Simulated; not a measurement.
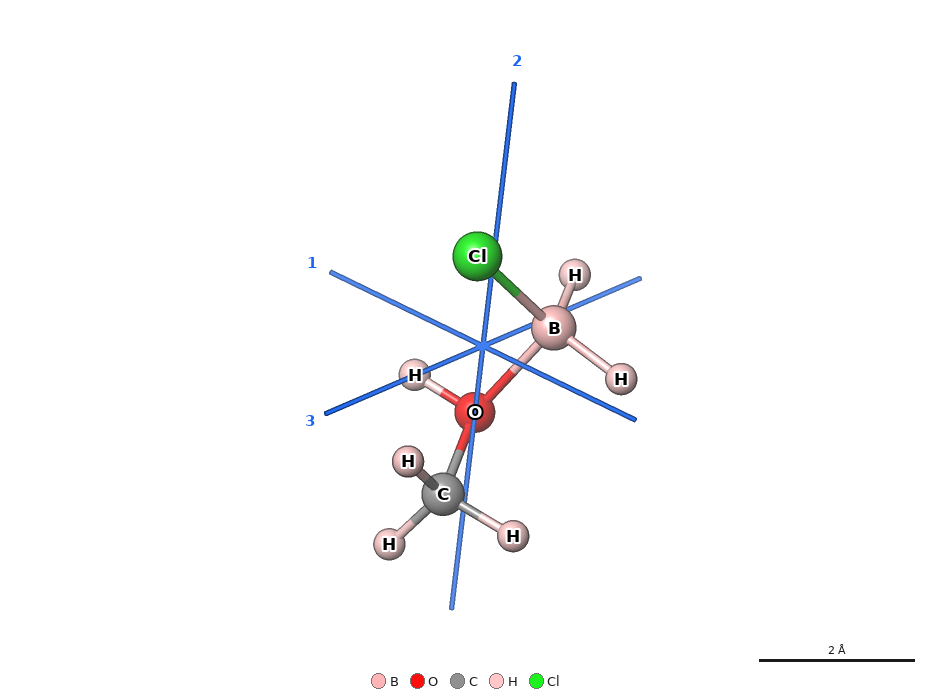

The three principal axes of inertia are drawn and numbered. Depth is shown by fading: the farther an atom, the more it takes the colour of the background. The computed structure is the end point of a PBE0-D4/def2-TZVP optimisation. No frequency run is at hand to confirm it as a minimum. Masses are those of the most abundant isotopes; constants are for the rigid equilibrium geometry.

Which line is the a axis (least moment of inertia), which b and which c?

Answer. a is line 2, b is line 3, c is line 1; the moments are 42.0, 157, 179 u Å².

Classify the rotor and give the rotational constants (MHz).

Answer. An asymmetric top (C1): A = 12023, B = 3228, C = 2819 MHz. Ray's parameter κ is −0.91, close to the prolate limit.

Run time: the PBE0-D4/def2-TZVP run behind this (10 atoms in its input) needed 71 s of wall time on 4 threads of Intel Xeon at 2.5 GHz. The host was shared, and the program was a development build.
